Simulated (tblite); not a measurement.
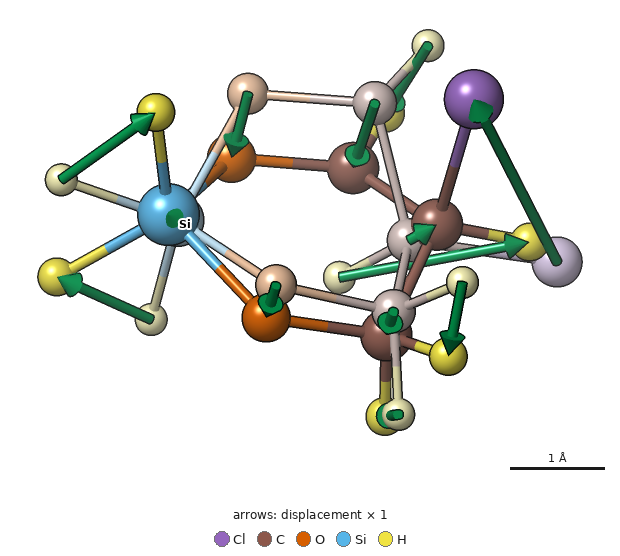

A relaxation of C₃H₆ClO₂Si (multiplicity 2). The starting structure is drawn faded, the final one solid; green arrows show the displacements, at their true length. The two geometries are superimposed by the best rigid fit.

A ball-and-stick model, seen at a tilt.

These are results of GFN2-xTB geometry optimisation, gas phase in tblite, not measurements. 

**What happened in the run?**

The energy falls by 32.8 kcal/mol in 158 geometry steps. The largest move after the best rigid fit is that of the Cl atom, 3.00 Å. Largest moves by element: Cl 3.00 Å, H 2.13 Å, C 1.21 Å, O 0.83 Å, Si 0.24 Å. Near-neighbour distances that change, for instance: C–Si 2.566 → 2.964 Å, C–Cl 1.765 → 1.974 Å, O–Si 1.732 → 1.624 Å, C–C 1.522 → 1.421 Å. Bond angles that change, for instance: C–O–Si 106.3° → 121.9°, C–C–O 106.4° → 121.8°, C–C–H 109.7° → 122.1°. The run took 0.89 s on 1 thread of Arm Neoverse V2 (shared host).
